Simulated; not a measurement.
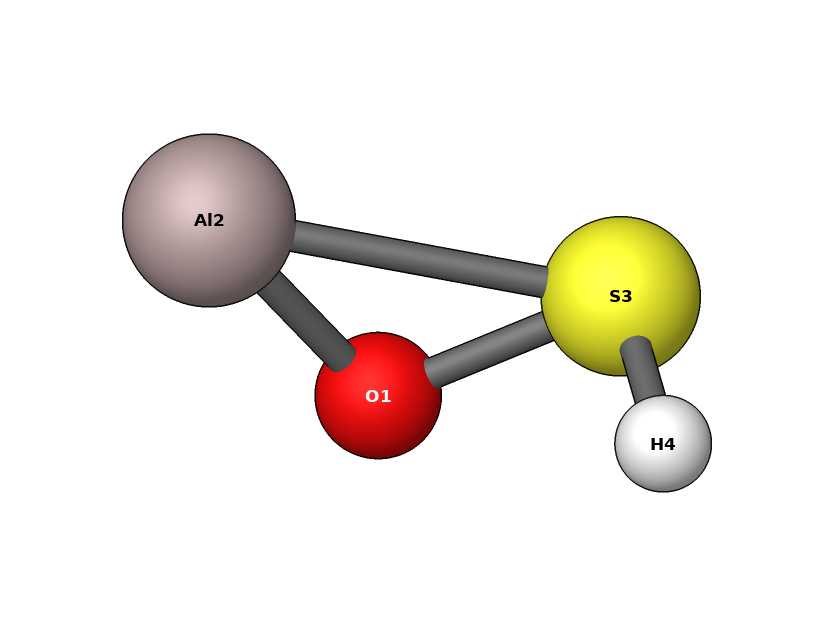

The questions are on Mulliken charges. The geometry was computed by an optimisation with PBE-D4/def2-SVP. No frequency run is at hand to confirm it as a minimum. Properties computed with RKS PBE-D4/def2-SVP.

Give the Mulliken charges atom by atom.

| atom | value (e) |
| --- | --- |
| O1 | −0.52 |
| Al2 | 0.28 |
| S3 | 0.15 |
| H4 | 0.08 |

Mulliken values depend strongly on the basis set and can even reverse the polarity of a bond.

The run behind this (4 atoms in its input) needed 8.5 s of wall time on 2 threads of Arm Neoverse V1. The host was shared, so the time is rough. The program was a development build.
